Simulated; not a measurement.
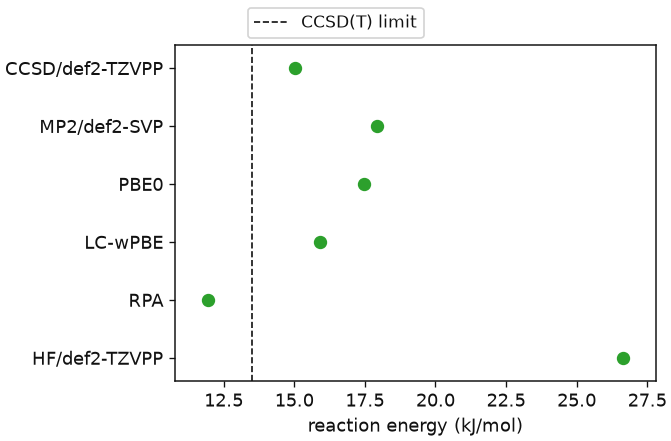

Electronic reaction energy of C₂H₄BF (FB1CC1) + AlHSCl₂ ([SH][Al]([Cl])[Cl]) → C₂H₄BCl (ClB1CC1) + AlHSClF ([F][Al]([SH])[Cl]) (SMILES in brackets) at several levels (functionals in def2-TZVPP unless a basis is named), isolated molecules at PBE0-D4 triple-zeta geometries, minima by their frequencies, no zero-point or thermal terms. The line is frozen-core CCSD(T) at the basis limit (MP2 extrapolated from triple and quadruple zeta, plus CCSD(T) less MP2 in a smaller set). RPA holds a correlation term that converges slowly with the basis, so part of the distance to the limit is basis error. The distance of CCSD/def2-TZVPP and MP2/def2-SVP to the limit includes basis error.

Which level comes closest to the line (CCSD(T) limit), and which misses most?

Closest CCSD/def2-TZVPP (15.0 kJ/mol) and RPA (11.9 kJ/mol), against 13.5 kJ/mol; farthest HF/def2-TZVPP (26.6 kJ/mol).

Give the values.

| level | kJ/mol | less CCSD(T) limit |
| --- | --- | --- |
| CCSD/def2-TZVPP | 15.0 | 1.5 |
| MP2/def2-SVP | 17.9 | 4.4 |
| PBE0 | 17.5 | 3.9 |
| LC-wPBE | 15.9 | 2.4 |
| RPA | 11.9 | −1.6 |
| HF/def2-TZVPP | 26.6 | 13.1 |
| CCSD(T) limit | 13.5 | 0.0 |
